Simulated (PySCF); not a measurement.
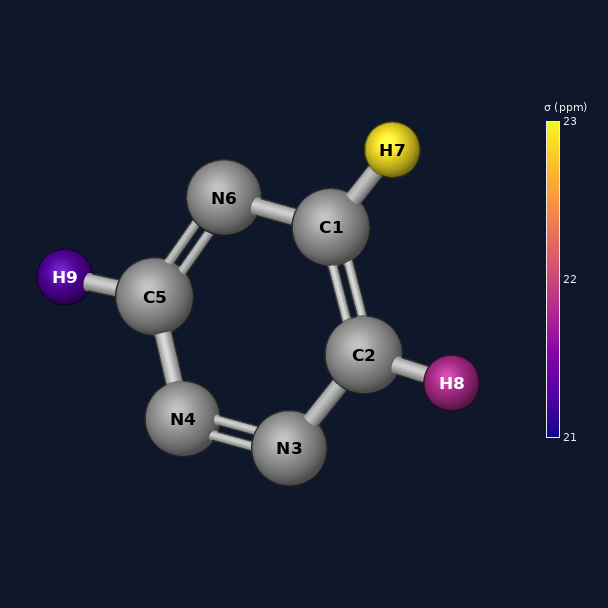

Atoms are coloured by their isotropic NMR shieldings (H only, the others grey). The computed structure is the end point of a PBE0-D3(BJ)/def2-SVP optimisation. No frequency run is at hand to confirm it as a minimum. Method: GIAO BP86/pcSseg-2 NMR shielding, non-relativistic, gas phase (PySCF 2.14.0).

Give the isotropic NMR shieldings of the H atoms atom by atom.

| atom | σ (ppm) |
| --- | --- |
| H7 | 22.89 |
| H8 | 21.81 |
| H9 | 21.29 |

The BP86/pcSseg-2 NMR shielding run behind this (9 atoms in its input) needed 36 s (wall time) on one thread of Arm Neoverse V1, with a peak memory of 0.72 GiB. The host was shared with other jobs, which can slow a run.
